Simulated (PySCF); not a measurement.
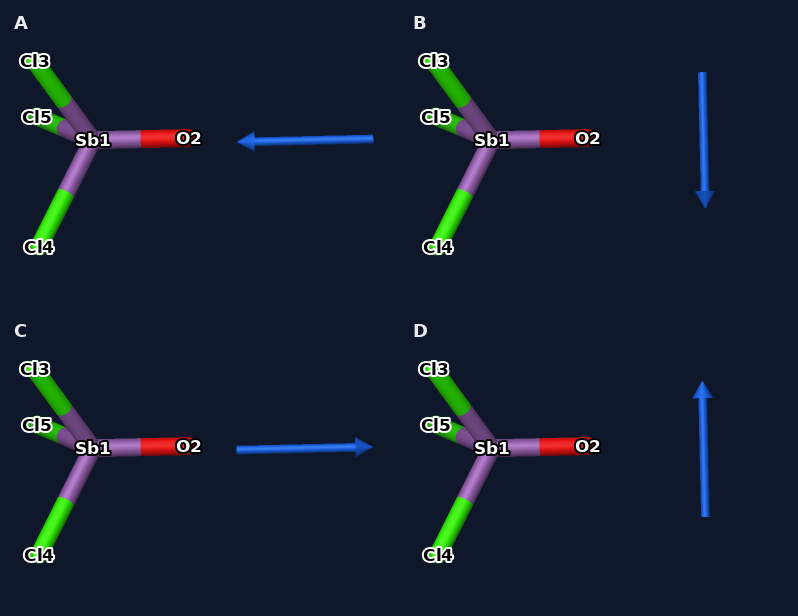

The same molecule four times, each with an arrow. The computed structure is the end point of a PBE0/def2-SVP with core potentials optimisation. Method: RKS-based PBE0, Sb def2-SVP with ECP28, O def2-SVP, Cl def2-SVP; scalar-relativistic core potentials; density fitting (PySCF 2.14.0).

Which arrow points along the dipole moment, from the negative to the positive end?

A. The dipole moment is 2.01 D; it points from the side of O2 to the side of Cl3, Cl4, Cl5 (the outermost atoms at the two ends).

Run time: the PySCF run behind this (5 atoms in its input) took 77 s of wall time on 2 threads of Arm Neoverse N1. The host was shared with other jobs.
